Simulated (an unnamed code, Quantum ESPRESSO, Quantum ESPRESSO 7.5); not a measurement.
# Band offsets of the InAs/MgSe(110) superlattice, 5 + 5 layers, a = 5.968 Å

Wanted: the band alignment of the InAs/MgSe(110) superlattice, 5 + 5 layers, a = 5.968 Å.

Main program and level: Quantum ESPRESSO 7.5; plane-wave DFT, LDA, GBRV ultrasoft pseudopotentials (cross-check by the unnamed code with PAW datasets).

**1. Set-up**

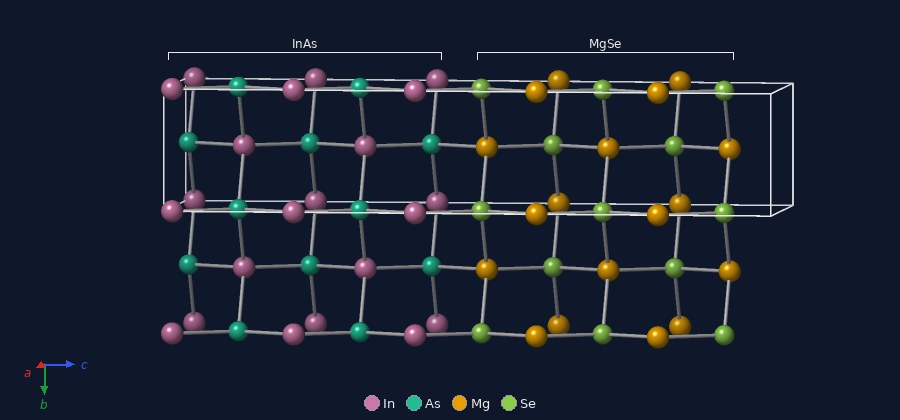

The cell as given, from the side, with the c axis across the page (indium pink, arsenic teal, magnesium orange, selenium green). 1×2×1 cells are drawn. Some periodic images of atoms are drawn too.

The cell holds 20 atoms: 5 In, 5 As, 5 Mg and 5 Se. Its edges and angles: a = 5.968 Å, b = 4.220 Å, c = 21.100 Å, α = 90.0°, β = 90.0°, γ = 90.0°. Regions: InAs, 10 atoms (5 In and 5 As); MgSe, 10 atoms (5 Mg and 5 Se). The structure's axis is c.

**2. The superlattice in the unnamed code, atoms held**

The atoms stay on the ideal cubic sites, so that each half of the superlattice is the very crystal whose bulk edges are computed below.

Input file input.yaml:

```yaml
crystal:
  lattice:
    - [5.968, 0.0, 0.0]
    - [0.0, 4.2200132701, 0.0]
    - [0.0, 0.0, 21.1000663506]
  atoms:
    - { symbol: In, position: [0.0, 0.0, 0.0] }
    - { symbol: As, position: [0.25, 0.5, 0.0] }
    - { symbol: In, position: [0.5, 0.5, 0.1] }
    - { symbol: As, position: [0.75, 0.0, 0.1] }
    - { symbol: In, position: [0.0, 0.0, 0.2] }
    - { symbol: As, position: [0.25, 0.5, 0.2] }
    - { symbol: In, position: [0.5, 0.5, 0.3] }
    - { symbol: As, position: [0.75, 0.0, 0.3] }
    - { symbol: In, position: [0.0, 0.0, 0.4] }
    - { symbol: As, position: [0.25, 0.5, 0.4] }
    - { symbol: Mg, position: [0.5, 0.5, 0.5] }
    - { symbol: Se, position: [0.75, 0.0, 0.5] }
    - { symbol: Mg, position: [0.0, 0.0, 0.6] }
    - { symbol: Se, position: [0.25, 0.5, 0.6] }
    - { symbol: Mg, position: [0.5, 0.5, 0.7] }
    - { symbol: Se, position: [0.75, 0.0, 0.7] }
    - { symbol: Mg, position: [0.0, 0.0, 0.8] }
    - { symbol: Se, position: [0.25, 0.5, 0.8] }
    - { symbol: Mg, position: [0.5, 0.5, 0.9] }
    - { symbol: Se, position: [0.75, 0.0, 0.9] }
kpoints:
  mp_grid: { grid: [6, 8, 1] }
hamiltonian:
  xc: lda
scf:
  occupations: { method: fermi_dirac, width: 0.02 }
  convergence: { dr2_threshold: 1.0e-08 }
output:
  eigenvalues: true
  write_potential: true
  write_density: true
  volumetric_format: npy
checkpoint:
  write: relax.run
  compress: false
  write_wavefunctions: false
```

On the command line:

```bash
> dft run input.yaml --threads 4 --pin off --max-ram 16384MiB --backend cpu --events-out ev --progress --plain --runs-dir out
```

Numbers of over 12 decimals in the logs are rounded to 6 here.

Output:

```text
Engine: dft, aarch64-unknown-linux-gnu
Pseudopotentials: kind: paw
Pseudopotential: In, paw, valence charge 13, recommended cutoff 420 eV (normal), In.paw
Pseudopotential: As, paw, valence charge 15, recommended cutoff 420 eV (normal), As.paw
Pseudopotential: Mg, paw, valence charge 10, recommended cutoff 420 eV (normal), Mg.paw
Pseudopotential: Se, paw, valence charge 16, recommended cutoff 420 eV (normal), Se.paw
Functional definition: SPW92
  exchange = slater_x
  correlation = pw_c
Crystal: 20 atoms, lattice volume = 531.406 Å³
Basis set: ecut = 420 eV, 10359 PW (Γ)
Bands: 162, of which v1, the nominal top of the filled ones, is band 135 counted from 1 (134 counted from 0)
Symmetry: 4 space group operations
Space group: Pmm2 (ITA 25), of the structure as read, at distance tolerance 8.1e-5 Å
k-points: 20 of 48 (time reversal used)
Non-local potential: In, projectors of the file, l = 0: 2, l = 1: 2, l = 2: 2, l = 3: 2
Non-local potential: As, projectors of the file, l = 0: 2, l = 1: 2, l = 2: 3, l = 3: 1
Non-local potential: Mg, projectors of the file, l = 0: 3, l = 1: 2, l = 2: 1
Non-local potential: Se, projectors of the file, l = 0: 2, l = 1: 2, l = 2: 3, l = 3: 1
PAW form: soft (Blöchl's): semilocal exchange-correlation on the pseudo side does not see the compensation charge
PAW frozen core: In, regenerated for the run's functional, and the local potential with it (the file was generated under x = pbe(κ = 0.804, μ = 0.219515), c = pbe(β = 0.066725))
PAW frozen core: As, regenerated for the run's functional, and the local potential with it (the file was generated under x = pbe(κ = 0.804, μ = 0.219515), c = pbe(β = 0.066725))
PAW frozen core: Mg, regenerated for the run's functional, and the local potential with it (the file was generated under x = pbe(κ = 0.804, μ = 0.219515), c = pbe(β = 0.066725))
PAW frozen core: Se, regenerated for the run's functional, and the local potential with it (the file was generated under x = pbe(κ = 0.804, μ = 0.219515), c = pbe(β = 0.066725))
PAW one-centre angular grid: In, 590 points (default); XC on 64 Gauss nodes
PAW one-centre angular grid: As, 590 points (default); XC on 64 Gauss nodes
PAW one-centre angular grid: Mg, 110 points (default); XC on 64 Gauss nodes
PAW one-centre angular grid: Se, 590 points (default); XC on 64 Gauss nodes
Initial density: superposition of atomic densities (neutral atoms: chi_scale 0, normalization atom), corrected by the library's trained network
Initial wavefunctions: pseudopotential atomic-orbital guess
Functional: x = slater, c = lda
SCF iter   1: F=—  HF=-87592.284024 eV  |F-HF|=—  |Δ(HF+E_count)|=         —  Δρ=6.36e-3  dr2=2.20e-1  ethr=1.77e-3  ⟨swp⟩=6.0  Hψ=11452  notcnv=0  defer=89
preconditioner: auto → Resta (q_TF=auto, 2.437 Å⁻¹)  ε∞=3.1  [insulator: Δε(μ)=0.112 eV  Ē_g=12.543 eV  σ=0.020 eV  W_gap=0.89  n_scr=134 (ndim 8)  ℏωp=18.4 eV  f_vac=0.108  D(μ)=0.22/eV (n_scr^D=0)  ε∞_Penn≈3.1]
SCF iter   2: F=—  HF=-87592.226727 eV  |F-HF|=—  |Δ(HF+E_count)|=   5.73e-2  Δρ=2.76e-3  dr2=3.57e-2  ethr=8.17e-5  ⟨swp⟩=2.6  Hψ=5984  notcnv=0  defer=423
SCF iter   3: F=—  HF=-87592.219672 eV  |F-HF|=—  |Δ(HF+E_count)|=   7.06e-3  Δρ=1.25e-3  dr2=9.08e-3  ethr=1.32e-5  ⟨swp⟩=3.0  Hψ=5633  notcnv=0  defer=423
SCF iter   4: F=—  HF=-87592.218388 eV  |F-HF|=—  |Δ(HF+E_count)|=   1.28e-3  Δρ=3.18e-4  dr2=6.23e-4  ethr=3.36e-6  ⟨swp⟩=2.0  Hψ=3537  notcnv=0  defer=423
SCF iter   5: F=—  HF=-87592.218393 eV  |F-HF|=—  |Δ(HF+E_count)|=   4.48e-6  Δρ=7.07e-5  dr2=3.84e-5  ethr=2.31e-7  ⟨swp⟩=2.1  Hψ=5376  notcnv=0  defer=423
SCF iter   6: F=—  HF=-87592.218383 eV  |F-HF|=—  |Δ(HF+E_count)|=   9.98e-6  Δρ=3.01e-5  dr2=6.29e-6  ethr=1.42e-8  ⟨swp⟩=3.0  Hψ=5580  notcnv=0  defer=423
SCF iter   7: F=—  HF=-87592.218372 eV  |F-HF|=—  |Δ(HF+E_count)|=   1.08e-5  Δρ=8.80e-6  dr2=6.00e-7  ethr=2.33e-9  ⟨swp⟩=2.5  Hψ=4888  notcnv=0  defer=423
SCF iter   8: F=—  HF=-87592.218372 eV  |F-HF|=—  |Δ(HF+E_count)|=   2.69e-7  Δρ=2.74e-6  dr2=7.03e-8  ethr=2.22e-10  ⟨swp⟩=2.0  Hψ=5417  notcnv=0  defer=423
SCF iter   9: F=-87592.218372 eV  HF=-87592.218372 eV  |F-HF|=1.60e-10  |Δ(HF+E_count)|=   1.63e-8  Δρ=9.04e-7  dr2=5.61e-9  ethr=3.70e-12  ⟨swp⟩=10.6  Hψ=14763  notcnv=0
SCF 1 converged in 9 iterations: F = -87592.218372 eV  dr2 = 5.61e-9
  greatest PAW one-centre occupation: 1.000 electrons in one spin orbital (limit 2), on the Mg atom at site 10 (counted from 0), in its partial waves of l = 1
SCF converged after 9 iterations
Free energy (F): -87592.218372 eV
Harris-Foulkes:  -87592.218372 eV  (|F-HF|=1.60e-10)
Internal energy: -87592.218341 eV  (E = F + TS)
E sigma→0 (E₀):  -87592.218356 eV
Entropy (-TS):   -0.000032 eV (-0.002 meV/atom)
Fermi energy:    6.852268 eV
--- Per-component energies (eV) ---
  E_band       = -5474.994193
  E_kinetic    = 2728.146405
  E_local      = -38645.124419  (includes V_loc(G=0)·N_el)
  E_nonlocal   = -3942.792531
  E_hartree    = 17717.467033
  E_xc         = -2129.379240
  E_vxc        = -1589.772308  (∫ρ·V_xc dr)
  E_paw        = -39338.723860  (= ΣΔE_a)
  E_vpaw       = 539.611200  (= ΣTr[D̂ρ^β])
  E_aug_tail   = -0.002757  (compensation charges beyond the density's cutoff)
  E_ewald      = -24005.447012
  E_core_change = 23.638040  (= ΣΔE_core)
  E_smearing   = -0.000032  (= −TS)
  E_closure    = -0.000000  (closes the sum)
  Σ components = -87592.218372   (vs F -87592.218372, Δ=0.00e0)
--- Band table (eV; the first three rows and the last of 20) ---
  k-point 0: bands = [... 131 lower, 6.2150, 6.4057, 6.4260, 6.7344, 6.9702, 8.2615, 8.4045, 8.4723, ... 23 higher]
  k-point 1: bands = [... 131 lower, 5.7433, 5.7510, 6.2711, 6.2805, 7.8265, 8.6080, 8.9017, 8.9444, ... 23 higher]
  k-point 2: bands = [... 131 lower, 5.2633, 5.2806, 5.6347, 6.1679, 8.5322, 9.0144, 9.0248, 9.1757, ... 23 higher]
  k-point 19: bands = [... 131 lower, 5.2055, 5.5052, 5.6427, 5.7793, 7.8846, 8.4381, 9.1319, 9.6718, ... 23 higher]
```

Run time: 54 s. Hardware: 4 threads of Arm Neoverse V2, shared host; peak memory 2.6 GiB; 3.6 min of CPU time.

Numbers from this step:

```
free energy         : -87592.2184 eV
Fermi energy        : 6.852 eV
gap by band count   : 0.2358 eV
symmetry operations : 4
```

**3. Ground state of bulk InAs**

Each bulk is run alone at the common lattice constant, to place its band edges against its own mean potential.

Level of this step: plane-wave DFT, LDA, GBRV ultrasoft pseudopotentials (Quantum ESPRESSO 7.5).

System of this step: InAs, zinc blende at a = 5.968 Å. Symmetry: F-43m, No. 216, cubic system. The conventional cell has a = 5.968 Å, b = 5.968 Å, c = 5.968 Å, α = 90.00°, β = 90.00°, γ = 90.00°. Nearest to In lie 4 As at 2.58 Å. As has 4 In at 2.58 Å nearest. Farther neighbours are not listed.

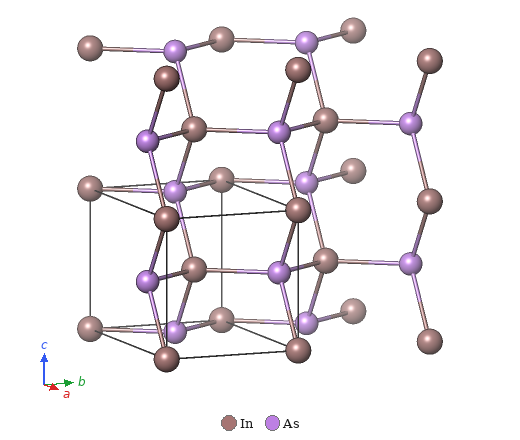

The cell of this step (indium brown, arsenic purple). 1×2×2 cells are drawn. Some periodic images of atoms are drawn too.

Input file a.in:

```
&control
  prefix = 'a'
  outdir = './out'
  pseudo_dir = './pseudo'
  calculation = 'scf'
  tprnfor = .true.
/
&system
  ibrav = 0
  nat = 4
  ntyp = 2
  ecutwfc = 40
  ecutrho = 200
  occupations = 'smearing'
  smearing = 'fd'
  degauss = 0.002
/
&electrons
  conv_thr = 1e-07
  mixing_beta = 0.5
  electron_maxstep = 120
/
ATOMIC_SPECIES
  In  114.8180  in_lda_v1.4.uspp.F.UPF
  As  74.9216  as_lda_v1.uspp.F.UPF
CELL_PARAMETERS angstrom
  5.96800000000000 0.00000000000000 0.00000000000000
  0.00000000000000 4.22001327012132 0.00000000000000
  0.00000000000000 0.00000000000000 4.22001327012132
ATOMIC_POSITIONS crystal
  In  0.000000000000 0.000000000000 0.000000000000
  As  0.250000000000 0.500000000000 0.000000000000
  In  0.500000000000 0.500000000000 0.500000000000
  As  0.750000000000 0.000000000000 0.500000000000
K_POINTS automatic
  6 8 8 0 0 0
```

On the command line:

```bash
> OMP_NUM_THREADS=1 mpirun -n 4 pw.x -nk 4 -in a.in > a.out
```

Output:

```text
Program PWSCF v.7.5 starts
[citation notice left out]

     Parallel version (MPI & OpenMP), running on       4 processor cores
     Number of MPI processes:                 4
     Threads/MPI process:                     1

     MPI processes distributed on     1 nodes
[...]
Current dimensions of program PWSCF are:
     Max number of different atomic species (ntypx) = 10
     Max number of k-points (npk) =  40000
     Max angular momentum in pseudopotentials (lmaxx) =  4
     Found identity + ( -0.5000 -0.5000 -0.5000) symmetry
     This is a supercell, fractional translations are disabled
     Message from routine setup:
     using ibrav=0 with symmetry is DISCOURAGED, use correct ibrav instead

     K-points division:     npool     =       4
     Subspace diagonalization in iterative solution of the eigenvalue problem:
     a serial algorithm will be used

     G-vector sticks info
     --------------------
     sticks:   dense  smooth     PW     G-vecs:    dense   smooth      PW
     Sum        1425    1145    349                34271    24473    4129

     Using Slab Decomposition

     bravais-lattice index     =            0
     lattice parameter (alat)  =      11.2779  a.u.
     unit-cell volume          =     717.2211 (a.u.)^3
     number of atoms/cell      =            4
     number of atomic types    =            2
     number of electrons       =        36.00
     number of Kohn-Sham states=           22
     kinetic-energy cutoff     =      40.0000  Ry
     charge density cutoff     =     200.0000  Ry
     scf convergence threshold =      1.0E-07
     mixing beta               =       0.5000
     number of iterations used =            8  plain     mixing
     Exchange-correlation= SLA  PZ   NOGX NOGC
                           (   1   1   0   0   0   0   0)

     celldm(1)=  11.277886  celldm(2)=   0.000000  celldm(3)=   0.000000
     celldm(4)=   0.000000  celldm(5)=   0.000000  celldm(6)=   0.000000

     crystal axes: (cart. coord. in units of alat)
               a(1) = (   1.000000   0.000000   0.000000 )
               a(2) = (   0.000000   0.707107   0.000000 )
               a(3) = (   0.000000   0.000000   0.707107 )

     reciprocal axes: (cart. coord. in units 2 pi/alat)
               b(1) = (  1.000000  0.000000  0.000000 )
               b(2) = (  0.000000  1.414214  0.000000 )
               b(3) = (  0.000000  0.000000  1.414214 )

     PseudoPot. # 1 for In read from file:
     ./pseudo/in_lda_v1.4.uspp.F.UPF
     Pseudo is Ultrasoft + core correction, Zval = 13.0
     Generated by new atomic code, or converted to UPF format
     Using radial grid of  889 points,  6 beta functions with:
                l(1) =   0
                l(2) =   0
                l(3) =   1
                l(4) =   1
                l(5) =   2
                l(6) =   2
     Q(r) pseudized with  6 coefficients,  rinner =    1.400   1.400   1.400
                                                       1.400   1.400

     PseudoPot. # 2 for As read from file:
     ./pseudo/as_lda_v1.uspp.F.UPF
     Pseudo is Ultrasoft + core correction, Zval =  5.0
     Generated by new atomic code, or converted to UPF format
     Using radial grid of  875 points,  6 beta functions with:
                l(1) =   0
                l(2) =   0
                l(3) =   1
                l(4) =   1
                l(5) =   2
                l(6) =   2
     Q(r) pseudized with  8 coefficients,  rinner =    1.300   1.300   1.300
                                                       1.300   1.300

     atomic species   valence    mass     pseudopotential
     In               13.00   114.81800     In( 1.00)
     As                5.00    74.92160     As( 1.00)

      8 Sym. Ops. (no inversion) found

   Cartesian axes

     site n.     atom                  positions (alat units)
         1        In     tau(   1) = (   0.0000000   0.0000000   0.0000000  )
         2        As     tau(   2) = (   0.2500000   0.3535534   0.0000000  )
         3        In     tau(   3) = (   0.5000000   0.3535534   0.3535534  )
         4        As     tau(   4) = (   0.7500000   0.0000000   0.3535534  )

     number of k points=    60  Fermi-Dirac smearing, width (Ry)=  0.0020
                       cart. coord. in units 2pi/alat
        k(    1) = (   0.0000000   0.0000000   0.0000000), wk =   0.0052083
        k(    2) = (   0.0000000   0.0000000   0.1767767), wk =   0.0208333
        k(    3) = (   0.0000000   0.0000000   0.3535534), wk =   0.0208333
        k(    4) = (   0.0000000   0.0000000   0.5303301), wk =   0.0208333
        k(    5) = (   0.0000000   0.0000000  -0.7071068), wk =   0.0104167
        k(    6) = (   0.0000000   0.1767767   0.1767767), wk =   0.0208333
        k(    7) = (   0.0000000   0.1767767   0.3535534), wk =   0.0416667
        k(    8) = (   0.0000000   0.1767767   0.5303301), wk =   0.0416667
        k(    9) = (   0.0000000   0.1767767  -0.7071068), wk =   0.0208333
        k(   10) = (   0.0000000   0.3535534   0.3535534), wk =   0.0208333
[...]
k(   60) = (  -0.5000000  -0.7071068  -0.7071068), wk =   0.0052083

     Dense  grid:    34271 G-vectors     FFT dimensions: (  54,  36,  36)

     Smooth grid:    24473 G-vectors     FFT dimensions: (  45,  36,  36)

     Initial potential from superposition of free atoms

     starting charge      32.9996, renormalised to      36.0000
     Starting wfcs are   26 randomized atomic wfcs

     Self-consistent Calculation

     iteration #  1     ecut=    40.00 Ry     beta= 0.50
     Davidson diagonalization with overlap
     ethr =  1.00E-02,  avg # of iterations =  3.2

     total energy              =    -344.10460222 Ry
     estimated scf accuracy    <       5.04499361 Ry

     iteration #  2     ecut=    40.00 Ry     beta= 0.50
[...]
total energy              =    -345.82208029 Ry
     estimated scf accuracy    <       0.44310664 Ry

     iteration #  3     ecut=    40.00 Ry     beta= 0.50
[...]
total energy              =    -345.88972308 Ry
     estimated scf accuracy    <       0.01258475 Ry

     iteration #  4     ecut=    40.00 Ry     beta= 0.50
[...]
total energy              =    -345.89230306 Ry
     estimated scf accuracy    <       0.00119062 Ry

     iteration #  5     ecut=    40.00 Ry     beta= 0.50
[...]
c_bands:  2 eigenvalues not converged
[...]
total energy              =    -345.89255231 Ry
     estimated scf accuracy    <       0.00001061 Ry

     iteration #  6     ecut=    40.00 Ry     beta= 0.50
[...]
total energy              =    -345.89257151 Ry
     estimated scf accuracy    <       0.00000124 Ry

     iteration #  7     ecut=    40.00 Ry     beta= 0.50
[...]
total energy              =    -345.89257170 Ry
     estimated scf accuracy    <       0.00000028 Ry

     iteration #  8     ecut=    40.00 Ry     beta= 0.50
[...]
End of self-consistent calculation

          k = 0.0000 0.0000 0.0000 (  2995 PWs)   bands (ev):

    -7.8182  -7.5988  -7.5988  -7.5987  -7.5037  -7.5037  -7.5010  -7.4531
    -7.4528  -7.4266  -5.3998  -3.1957   0.6976   4.3247   4.3247   6.5622
     6.8186   6.8191   6.8191   8.1716   8.7656  10.6461

          k = 0.0000 0.0000 0.1768 (  3040 PWs)   bands (ev):

    -7.8117  -7.6179  -7.5950  -7.5925  -7.5146  -7.5074  -7.4928  -7.4547
    -7.4525  -7.4302  -5.2814  -3.1822   0.7360   3.8777   4.4278   5.2455
     6.4717   6.7579   7.8468   8.4681   9.4108  10.5783

          k = 0.0000 0.0000 0.3536 (  3040 PWs)   bands (ev):

    -7.7952  -7.6624  -7.5846  -7.5778  -7.5317  -7.5172  -7.4786  -7.4575
    -7.4502  -7.4386  -4.9456  -3.2088   0.8379   3.3057   3.8133   4.7233
     5.6158   6.5543   8.6082   8.7911  10.7193  11.0714

          k = 0.0000 0.0000 0.5303 (  3064 PWs)   bands (ev):

    -7.7747  -7.7108  -7.5691  -7.5646  -7.5462  -7.5324  -7.4625  -7.4588
    -7.4485  -7.4484  -4.4478  -3.4283   1.0685   2.5670   3.2734   4.6256
     5.1690   6.1855   9.1474   9.1553  11.2569  11.5828

          k = 0.0000 0.0000-0.7071 (  3076 PWs)   bands (ev):

    -7.7486  -7.7486  -7.5556  -7.5555  -7.5508  -7.5506  -7.4562  -7.4560
    -7.4513  -7.4512  -3.8882  -3.8882   1.6252   1.6253   3.7798   3.7799
     5.6907   5.6907   9.3707   9.3708  11.7491  11.7493

          k = 0.0000 0.1768 0.1768 (  3057 PWs)   bands (ev):

    -7.8062  -7.6402  -7.5860  -7.5859  -7.5216  -7.5109  -7.4865  -7.4591
    -7.4494  -7.4335  -5.1658  -3.1640   0.7671   3.9695   3.9892   4.7866
     6.2390   6.2395   8.5526   9.1530   9.6654   9.9215

[...]
the Fermi energy is     6.8446 ev

!    total energy              =    -345.89257178 Ry
     estimated scf accuracy    <       0.00000003 Ry
     smearing contrib. (-TS)   =      -0.00002559 Ry
     internal energy E=F+TS    =    -345.89254620 Ry

     The total energy is F=E-TS. E is the sum of the following terms:
     one-electron contribution =    -114.48751349 Ry
     hartree contribution      =      81.59546276 Ry
     xc contribution           =    -136.77687313 Ry
     ewald contribution        =    -176.22362235 Ry

     convergence has been achieved in   8 iterations

     Forces acting on atoms (cartesian axes, Ry/au):

     atom    1 type  1   force =     0.00000000    0.00000000    0.00000000
     atom    2 type  2   force =    -0.00000092    0.00000000    0.00000000
     atom    3 type  1   force =     0.00000000    0.00000000    0.00000000
     atom    4 type  2   force =     0.00000092    0.00000000    0.00000000

     Total force =     0.000001     Total SCF correction =     0.000046
     SCF correction compared to forces is large: reduce conv_thr to get better values

[...]
=------------------------------------------------------------------------------=
   JOB DONE.
=------------------------------------------------------------------------------=
```

Numbers from this step:

```
free energy             : -4706.1082 eV
energy at zero smearing : -4706.1080 eV
Fermi energy            : 6.845 eV
```

The run needed 8 iterations to bring the estimated error under 1e-07 Ry.

(Continued in part 2 of 7.)

[Logs are printed without paths, hosts, clocks, repeated set-up lines and the standing remarks that a program may print on its own settings, such as how far it seeks lower states.]

[Hosts, paths, dates, database ids (printed as entryN), source tags and the programs' standing remarks are cut or masked in the printed files.]

[Maps of the electrostatic potential energy from the unnamed code leave out the sawtooth potential of an applied field or a dipole correction, so their vacuum need not be flat; planar profiles and work functions include it.]
